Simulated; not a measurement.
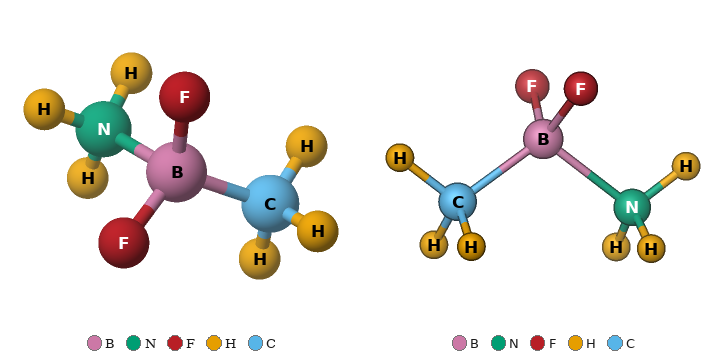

Source: calculation with the program.

Two views of one molecule.

**Give the formula.**

CH₆BF₂N, 11 atoms: 1 carbon, 6 hydrogen, 1 boron, 2 fluorine and 1 nitrogen.

**How many atoms are distinct by symmetry?**

8: 1 B, 1 N, 2 F, 2 H, 1 C, 1 H, 1 H, 2 H.

The PBE0-D4/def2-TZVP run behind this (11 atoms in its input) took 71 s of wall time on 4 threads of Arm Neoverse V2. The host was shared, and the program was a development build.
